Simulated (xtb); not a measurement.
**C2H4NSb (SMILES N=C=[CH][SbH2]): a chain of runs**

Wanted: a geometry optimisation (GFN1-xTB), then the harmonic vibrations, then the harmonic vibrations, then vibrational wavenumbers, then the harmonic vibrations of C2H4NSb. 

The calculation is run with xtb 6.7.1 later snapshot.

## 1. The system as given

C2H4NSb has 8 atoms, charge 0, and is taken as a singlet. SMILES: `N=C=[CH][SbH2]`. Geometry: a GFN2-xTB relaxation, a rough one for these elements and not checked as a minimum. This is one conformer, not always the lowest. The run starts from this shape.

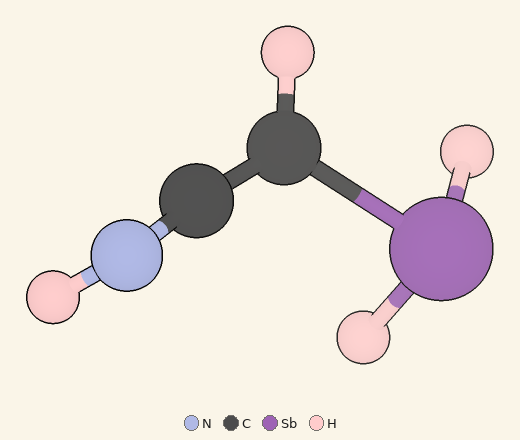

Viewed from a chosen angle; nitrogen light blue, carbon dark grey, antimony purple, hydrogen pink.

## 2. A geometry optimisation at GFN1-xTB (run 1)

The input, mol.coord:

```
$coord
      0.360559744579      4.313224290413     -0.180884584649  n
      0.860883633335      2.080966408438      0.049038392934  c
      1.189204650227     -0.253809115798      0.650122478655  c
     -2.029301296191     -2.605063051842      1.446509759356  sb
      0.124173903649      5.135670894373     -1.886324617601  h
      3.009880182259     -1.082302843357      0.970733412959  h
     -3.153877312955     -2.388708307833     -1.569285265673  h
     -0.361504607641     -5.199978274394      0.520090424020  h
$end
```

The run is started by

```bash
$ xtb --opt vtight --gfn 1 --parallel 1 -- mol.coord | tee mol.out
```

What it wrote:

```text
* xtb version 6.7.1
[...]
          :  # basis functions                  30          :
[...]
          :  # electrons                        22          :
[...]
          :  Hamiltonian                  GFN1-xTB          :
[...]
          :  net charge                          0          :
          :  unpaired electrons                  0          :
[...]
   *** convergence criteria satisfied after 11 iterations ***
[...]
   *** GEOMETRY OPTIMIZATION CONVERGED AFTER 16 ITERATIONS ***
[...]
   *** convergence criteria satisfied after 3 iterations ***
[...]
         ::                     SUMMARY                     ::
         :::::::::::::::::::::::::::::::::::::::::::::::::::::
         :: total energy             -12.030866351761 Eh    ::
         :: gradient norm              0.000037390171 Eh/a0 ::
         :: HOMO-LUMO gap              3.970633731093 eV    ::
         ::.................................................::
         :: SCC energy               -12.195436868741 Eh    ::
         :: -> electrostatic           0.026164703258 Eh    ::
         :: repulsion energy           0.167271724238 Eh    ::
         :: dispersion energy         -0.002701207258 Eh    ::
         :: halogen bond corr.         0.000000000000 Eh    ::
         :: add. restraining           0.000000000000 Eh    ::
         :: total charge              -0.000000000000 e     ::
         :::::::::::::::::::::::::::::::::::::::::::::::::::::
[...]
        11        2.0000           -0.3943133             -10.7298 (HOMO)
        12                         -0.2483952              -6.7592 (LUMO)
[...]
     #   Z sym  total        # sym  WBO       # sym  WBO       # sym  WBO
 ---------------------------------------------------------------------------
     1   7      3.194 --     2      1.992     5      0.902     3      0.169
     2   6      3.933 --     1      1.992     3      1.830
     3   6      3.931 --     2      1.830     6      0.946     4      0.937
                             1      0.169
     4  51      3.057 --     8      0.982     7      0.976     3      0.937
     5   1      0.960 --     1      0.902
     6   1      0.997 --     3      0.946
     7   1      0.997 --     4      0.976
     8   1      0.996 --     4      0.982
 ---------------------------------------------------------------------------
[...]
          | TOTAL ENERGY              -12.030866351761 Eh   |
          | GRADIENT NORM               0.000037390171 Eh/α |
          | HOMO-LUMO GAP               3.970633731093 eV   |
           -------------------------------------------------
[...]
```

Standard error:

```text
normal termination of xtb
```

It took 0.074 s on 1 thread of Arm Neoverse V2, shared host.

The path in brief:

```
step  energy from the first frame kept (eV)
   0                                 0.0000
   1                                 0.0083
   2                                -0.0088
   3                                -0.0076
   4                                -0.0103
   5                                -0.0059
   6                                -0.0104
   7                                -0.0107
   8                                -0.0110
   9                                -0.0110
  10                                -0.0110
  11                                -0.0110
  12                                -0.0111
  13                                -0.0111
  14                                -0.0111
  15                                -0.0111
```

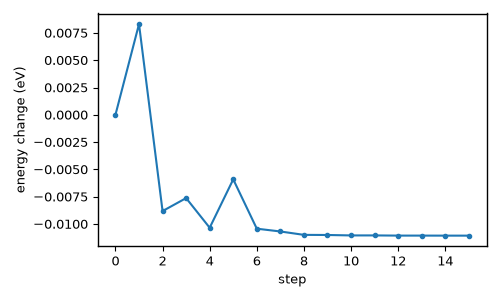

Energy along the run.

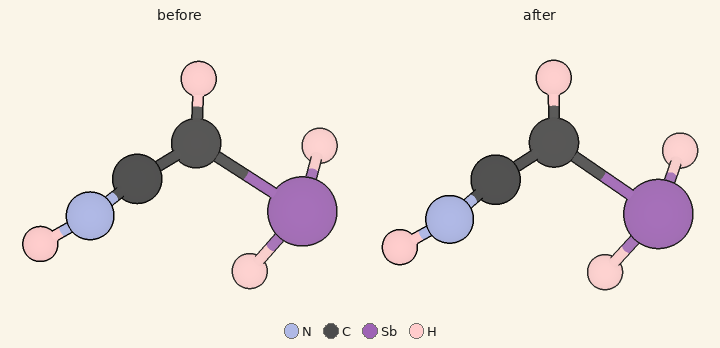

Before and after, at one scale.

After the run. Bond lengths: N1–C2 1.217 Å, C2–C3 1.296 Å, C3–Sb4 2.155 Å, N1–H5 1.011 Å, C3–H6 1.077 Å, Sb4–H7 1.699 Å, Sb4–H8 1.697 Å. Angles: N1–C2–C3 170.6°, C2–C3–Sb4 117.0°, C2–N1–H5 122.3°, C2–C3–H6 122.5°, Sb4–C3–H6 120.3°, C3–Sb4–H7 93.5°, C3–Sb4–H8 91.5°, H7–Sb4–H8 88.1°.

## 3. Vibrational wavenumbers at GFN1-xTB (run 2)

The input, .CHRG:

```
0
```

The input, .UHF:

```
0
```

The input, struc.tmol:

```
$coord
      0.289789501211      4.280739898331     -0.171851693773  n
      0.880687963121      2.072651613490      0.084073915285  c
      1.260825270350     -0.274955151133      0.671835431827  c
     -2.031909118243     -2.553303453288      1.413061606950  sb
      0.063664873139      5.084780569837     -1.890141864373  h
      3.124681044330     -1.046398046989      0.942614288225  h
     -3.105897166651     -2.337477832595     -1.605870363446  h
     -0.481823469996     -5.226075392175      0.556278679306  h
$end
```

The run is started by

```bash
$ xtb struc.tmol --gfn 1 --hess > xtb.out
```

What it wrote, shortened:

```text
* xtb version 6.7.1
[...]
          :  # basis functions                  30          :
[...]
          :  # electrons                        22          :
[...]
          :  Hamiltonian                  GFN1-xTB          :
[...]
          :  net charge                          0          :
          :  unpaired electrons                  0          :
[...]
   *** convergence criteria satisfied after 11 iterations ***
[...]
         ::                     SUMMARY                     ::
         :::::::::::::::::::::::::::::::::::::::::::::::::::::
         :: total energy             -12.030866351905 Eh    ::
         :: gradient norm              0.000040825292 Eh/a0 ::
         :: HOMO-LUMO gap              3.970629774380 eV    ::
         ::.................................................::
         :: SCC energy               -12.195436201223 Eh    ::
         :: -> electrostatic           0.026164664693 Eh    ::
         :: repulsion energy           0.167271057059 Eh    ::
         :: dispersion energy         -0.002701207741 Eh    ::
         :: halogen bond corr.         0.000000000000 Eh    ::
         :: add. restraining           0.000000000000 Eh    ::
         :: total charge               0.000000000000 e     ::
         :::::::::::::::::::::::::::::::::::::::::::::::::::::
[...]
        11        2.0000           -0.3943131             -10.7298 (HOMO)
        12                         -0.2483952              -6.7592 (LUMO)
[...]
 projected vibrational frequencies (cm⁻¹)
eigval :       -0.00    -0.00     0.00     0.00     0.00     0.00
eigval :      -59.47    93.13   355.37   403.66   408.92   551.51
eigval :      637.14   659.01   744.32   891.20   892.61   982.95
eigval :     1291.72  1858.66  1909.84  2153.90  3127.25  3464.41
 reduced masses (amu)
    1:     11.64    2:     11.16    3:     14.13    4:      7.10    5:      6.69    6:      3.38
    7:      1.14    8:      6.30    9:      1.84   10:      3.07   11:      3.82   12:      1.94
   13:      1.10   14:      1.41   15:      1.10   16:      1.02   17:      1.30   18:      1.21
[...]
          | TOTAL ENERGY              -12.030866351906 Eh   |
          | TOTAL ENTHALPY            -11.978126643057 Eh   |
          | TOTAL FREE ENERGY         -12.014243676279 Eh   |
          | GRADIENT NORM               0.000041151593 Eh/α |
[...]
```

Standard error:

```text
normal termination of xtb
```

It took 0.18 s on 1 thread of Arm Neoverse V2, shared host.

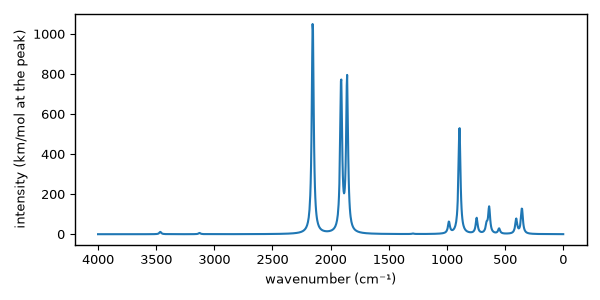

Harmonic infrared spectrum, unscaled, lines broadened by 10 cm⁻¹.

## 4. The harmonic vibrations at GFN1-xTB (H5, H6, H7, H8 given mass 2.0141 u) (run 3)

The input, input.inp:

```
$hess
   isotope: 5,2.0141
   isotope: 6,2.0141
   isotope: 7,2.0141
   isotope: 8,2.0141
$end
```

The input, coord:

```
$coord
      0.289789501211      4.280739898331     -0.171851693773  n
      0.880687963121      2.072651613490      0.084073915285  c
      1.260825270350     -0.274955151133      0.671835431827  c
     -2.031909118243     -2.553303453288      1.413061606950  sb
      0.063664873139      5.084780569837     -1.890141864373  h
      3.124681044330     -1.046398046989      0.942614288225  h
     -3.105897166651     -2.337477832595     -1.605870363446  h
     -0.481823469996     -5.226075392175      0.556278679306  h
$end
```

The run is started by

```bash
$ xtb coord --input input.inp --chrg 0 --hess --gfn 1 > out.txt 2> xtb.err
```

What it wrote, shortened:

```text
* xtb version 6.7.1
[...]
          :  # basis functions                  30          :
[...]
          :  # electrons                        22          :
[...]
          :  Hamiltonian                  GFN1-xTB          :
[...]
          :  net charge                          0          :
          :  unpaired electrons                  0          :
[...]
   *** convergence criteria satisfied after 11 iterations ***
[...]
         ::                     SUMMARY                     ::
         :::::::::::::::::::::::::::::::::::::::::::::::::::::
         :: total energy             -12.030866351905 Eh    ::
         :: gradient norm              0.000040825292 Eh/a0 ::
         :: HOMO-LUMO gap              3.970629774380 eV    ::
         ::.................................................::
         :: SCC energy               -12.195436201223 Eh    ::
         :: -> electrostatic           0.026164664693 Eh    ::
         :: repulsion energy           0.167271057059 Eh    ::
         :: dispersion energy         -0.002701207741 Eh    ::
         :: halogen bond corr.         0.000000000000 Eh    ::
         :: add. restraining           0.000000000000 Eh    ::
         :: total charge               0.000000000000 e     ::
         :::::::::::::::::::::::::::::::::::::::::::::::::::::
[...]
        11        2.0000           -0.3943131             -10.7298 (HOMO)
        12                         -0.2483952              -6.7592 (LUMO)
[...]
 projected vibrational frequencies (cm⁻¹)
eigval :       -0.00    -0.00    -0.00     0.00     0.00     0.00
eigval :      -44.10    88.93   283.54   360.46   396.64   432.03
eigval :      471.13   542.20   554.55   633.22   707.01   775.63
eigval :     1272.25  1320.79  1356.69  2108.77  2320.75  2551.19
 reduced masses (amu)
    1:      3.35    2:     27.05    3:     27.92    4:     12.59    5:      9.38    6:      7.70
    7:      2.30    8:      7.18    9:      2.69   10:      4.37   11:      5.82   12:      2.63
Molecule has no symmetry elements
[...]
          | TOTAL ENERGY              -12.030866351906 Eh   |
          | TOTAL ENTHALPY            -11.987101055305 Eh   |
          | TOTAL FREE ENERGY         -12.024599338991 Eh   |
          | GRADIENT NORM               0.000041151593 Eh/α |
[...]
```

Standard error:

```text
normal termination of xtb
```

Wall time 0.18 s (1 thread of Arm Neoverse V2, shared host).

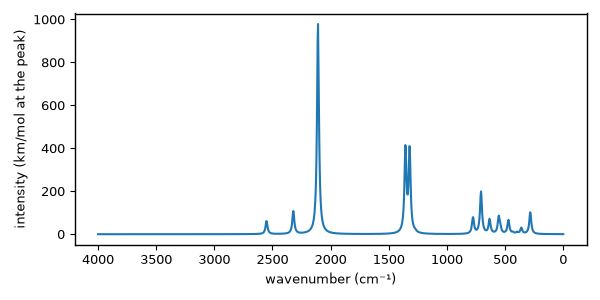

Harmonic infrared spectrum, unscaled, lines broadened by 10 cm⁻¹.

## 5. The harmonic vibrations at GFN1-xTB (H8 given mass 2.0141 u) (run 4)

The input, xtb.inp:

```
$hess
   isotope: 8,2.0141
$end
```

coord is that of step 4.

The run is started by

```bash
$ xtb coord --hess --gfn 1 -I xtb.inp | tee xtb.out
```

What it wrote, shortened:

```text
* xtb version 6.7.1
[...]
          :  # basis functions                  30          :
[...]
          :  # electrons                        22          :
[...]
          :  Hamiltonian                  GFN1-xTB          :
[...]
          :  net charge                          0          :
          :  unpaired electrons                  0          :
[...]
   *** convergence criteria satisfied after 11 iterations ***
[...]
         ::                     SUMMARY                     ::
         :::::::::::::::::::::::::::::::::::::::::::::::::::::
         :: total energy             -12.030866351905 Eh    ::
         :: gradient norm              0.000040825292 Eh/a0 ::
         :: HOMO-LUMO gap              3.970629774380 eV    ::
         ::.................................................::
         :: SCC energy               -12.195436201223 Eh    ::
         :: -> electrostatic           0.026164664693 Eh    ::
         :: repulsion energy           0.167271057059 Eh    ::
         :: dispersion energy         -0.002701207741 Eh    ::
         :: halogen bond corr.         0.000000000000 Eh    ::
         :: add. restraining           0.000000000000 Eh    ::
         :: total charge               0.000000000000 e     ::
         :::::::::::::::::::::::::::::::::::::::::::::::::::::
[...]
        11        2.0000           -0.3943131             -10.7298 (HOMO)
        12                         -0.2483952              -6.7592 (LUMO)
[...]
 projected vibrational frequencies (cm⁻¹)
eigval :       -0.00    -0.00     0.00     0.00     0.00     0.00
eigval :      -50.76    92.52   351.70   402.22   408.60   448.47
eigval :      581.06   647.52   743.79   772.23   892.60   982.83
eigval :     1291.10  1343.97  1876.32  2153.86  3127.25  3464.41
 reduced masses (amu)
    1:      6.58    2:      4.48    3:     28.11    4:     19.53    5:      6.62    6:      5.42
    7:      1.70    8:      6.61    9:      1.81   10:      3.67   11:      3.20   12:      2.21
   13:      2.34   14:      1.32   15:      1.11   16:      1.23   17:      1.30   18:      1.21
[...]
          | TOTAL ENERGY              -12.030866351906 Eh   |
          | TOTAL ENTHALPY            -11.979893643154 Eh   |
          | TOTAL FREE ENERGY         -12.016305610571 Eh   |
          | GRADIENT NORM               0.000041151593 Eh/α |
[...]
```

Standard error:

```text
normal termination of xtb
```

It also wrote vibspectrum:

```text
$vibrational spectrum
#  mode     symmetry     wave number   IR intensity    selection rules
#                         cm**(-1)      (km*mol⁻¹)        IR
     1                      -0.00         0.00000          -
     2                      -0.00         0.00000          -
     3                       0.00         0.00000          -
     4                       0.00         0.00000          -
     5                       0.00         0.00000          -
     6                       0.00         0.00000          -
     7        a            -50.76        23.92261         YES
     8        a             92.52         0.50574         YES
     9        a            351.70       129.23173         YES
    10        a            402.22        58.55729         YES
    11        a            408.60        12.69441         YES
    12        a            448.47         8.09318         YES
    13        a            581.06       122.60454         YES
    14        a            647.52        22.02869         YES
    15        a            743.79        86.28122         YES
    16        a            772.23       103.31034         YES
    17        a            892.60       414.92431         YES
    18        a            982.83        56.34835         YES
    19        a           1291.10         4.01458         YES
    20        a           1343.97       404.94778         YES
    21        a           1876.32       717.66190         YES
    22        a           2153.86      1080.85700         YES
    23        a           3127.25         6.05292         YES
    24        a           3464.41        11.61310         YES
$end
```

It took 0.18 s on 1 thread of Arm Neoverse V2, shared host.

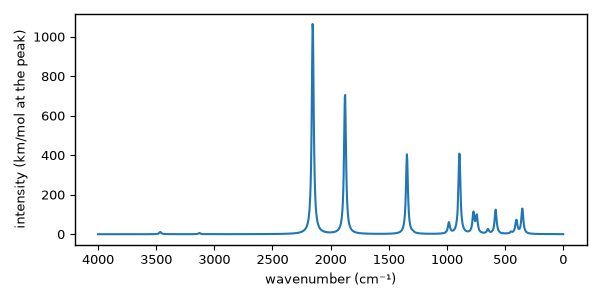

Harmonic infrared spectrum, unscaled, lines broadened by 10 cm⁻¹.

## 6. The harmonic vibrations at GFN1-xTB (H5, H7 given mass 2.0141 u) (run 5)

The input, xtb.inp:

```
$chrg 0
$spin 0
$hess
   isotope: 5,2.0141
   isotope: 7,2.0141
$end
```

struc.tmol is that of step 3.

The run is started by

```bash
$ xtb struc.tmol --gfn 1 --input xtb.inp --hess > xtb.out 2> xtb.err
```

What it wrote, shortened:

```text
* xtb version 6.7.1
[...]
          :  # basis functions                  30          :
[...]
          :  # electrons                        22          :
[...]
          :  Hamiltonian                  GFN1-xTB          :
[...]
          :  net charge                          0          :
          :  unpaired electrons                  0          :
[...]
   *** convergence criteria satisfied after 11 iterations ***
[...]
         ::                     SUMMARY                     ::
         :::::::::::::::::::::::::::::::::::::::::::::::::::::
         :: total energy             -12.030866351905 Eh    ::
         :: gradient norm              0.000040825292 Eh/a0 ::
         :: HOMO-LUMO gap              3.970629774380 eV    ::
         ::.................................................::
         :: SCC energy               -12.195436201223 Eh    ::
         :: -> electrostatic           0.026164664693 Eh    ::
         :: repulsion energy           0.167271057059 Eh    ::
         :: dispersion energy         -0.002701207741 Eh    ::
         :: halogen bond corr.         0.000000000000 Eh    ::
         :: add. restraining           0.000000000000 Eh    ::
         :: total charge               0.000000000000 e     ::
         :::::::::::::::::::::::::::::::::::::::::::::::::::::
[...]
        11        2.0000           -0.3943131             -10.7298 (HOMO)
        12                         -0.2483952              -6.7592 (LUMO)
[...]
 projected vibrational frequencies (cm⁻¹)
eigval :       -0.00    -0.00     0.00     0.00     0.00     0.00
eigval :      -50.28    89.95   315.16   365.58   402.75   457.98
eigval :      570.21   630.07   653.30   715.48   773.83   981.05
eigval :     1283.45  1332.08  1893.69  2130.71  2550.94  3127.26
 reduced masses (amu)
    1:      6.37    2:     23.45    3:     16.93    4:      8.55    5:     12.14    6:      3.33
    7:      1.71    8:      6.91    9:      2.11   10:      3.61   11:      7.77   12:      2.42
   13:      2.18   14:      1.54   15:      1.34   16:      2.76   17:      1.22   18:      1.22
[...]
          | TOTAL ENERGY              -12.030866351906 Eh   |
          | TOTAL ENTHALPY            -11.982685987034 Eh   |
          | TOTAL FREE ENERGY         -12.019489922290 Eh   |
          | GRADIENT NORM               0.000041151593 Eh/α |
[...]
```

Standard error:

```text
normal termination of xtb
```

It also wrote vibspectrum:

```text
$vibrational spectrum
#  mode     symmetry     wave number   IR intensity    selection rules
#                         cm**(-1)      (km*mol⁻¹)        IR
     1                      -0.00         0.00000          -
     2                      -0.00         0.00000          -
     3                       0.00         0.00000          -
     4                       0.00         0.00000          -
     5                       0.00         0.00000          -
     6                       0.00         0.00000          -
     7        a            -50.28        23.57184         YES
     8        a             89.95         0.33811         YES
     9        a            315.16       121.61015         YES
    10        a            365.58        37.11557         YES
    11        a            402.75         3.61401         YES
    12        a            457.98        43.69134         YES
    13        a            570.21         6.93054         YES
    14        a            630.07        95.17553         YES
    15        a            653.30       116.78288         YES
    16        a            715.48       167.89416         YES
    17        a            773.83        99.02823         YES
    18        a            981.05        63.66910         YES
    19        a           1283.45         2.89158         YES
    20        a           1332.08       370.96501         YES
    21        a           1893.69       817.77629         YES
    22        a           2130.71      1052.68110         YES
    23        a           2550.94        57.94904         YES
    24        a           3127.26         6.19550         YES
$end
```

It took 0.18 s on 1 thread of Arm Neoverse V2, shared host.

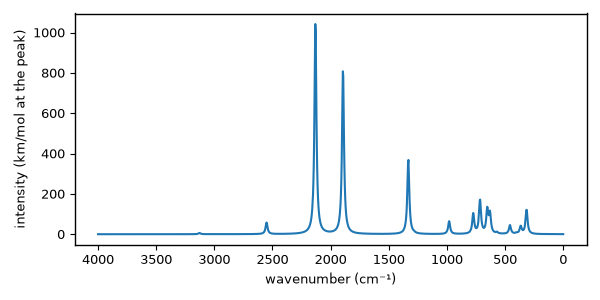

Harmonic infrared spectrum, unscaled, lines broadened by 10 cm⁻¹.

## 7. Summary of results

| quantity | value |
| --- | --- |
| run 1, GFN1-xTB: total energy at the end | -12.03087 Eh |
| run 1, GFN1-xTB: dipole moment | 0.95 D |
| run 1, GFN1-xTB: HOMO energy | -10.73 eV |
| run 1, GFN1-xTB: LUMO energy | -6.76 eV |
| run 1, GFN1-xTB: HOMO–LUMO gap | 3.97 eV |
| run 1, GFN1-xTB: dispersion energy | -7.09 kJ/mol |
| run 2, GFN1-xTB: lowest harmonic wavenumber | 59i cm⁻¹ (imaginary) |
| run 2, GFN1-xTB: highest harmonic wavenumber | 3464 cm⁻¹ |
| run 3, GFN1-xTB: lowest harmonic wavenumber | 44i cm⁻¹ (imaginary) |
| run 3, GFN1-xTB: highest harmonic wavenumber | 2551 cm⁻¹ |
| run 4, GFN1-xTB: lowest harmonic wavenumber | 51i cm⁻¹ (imaginary) |
| run 5, GFN1-xTB: lowest harmonic wavenumber | 50i cm⁻¹ (imaginary) |
| run 5, GFN1-xTB: highest harmonic wavenumber | 3127 cm⁻¹ |

What this shows: The optimisation (run 1, GFN1-xTB) took 16 steps and changed the energy by -0.011 eV. 1 mode is imaginary (lowest 59i cm⁻¹): a first-order saddle point. Mulliken charges (run 2, GFN1-xTB) run from -0.41 on N1 to +0.28 on Sb4. 1 mode is imaginary (lowest 44i cm⁻¹): a first-order saddle point. Mulliken charges (run 3, GFN1-xTB) run from -0.41 on N1 to +0.28 on Sb4. 1 mode is imaginary (lowest 51i cm⁻¹): a first-order saddle point.
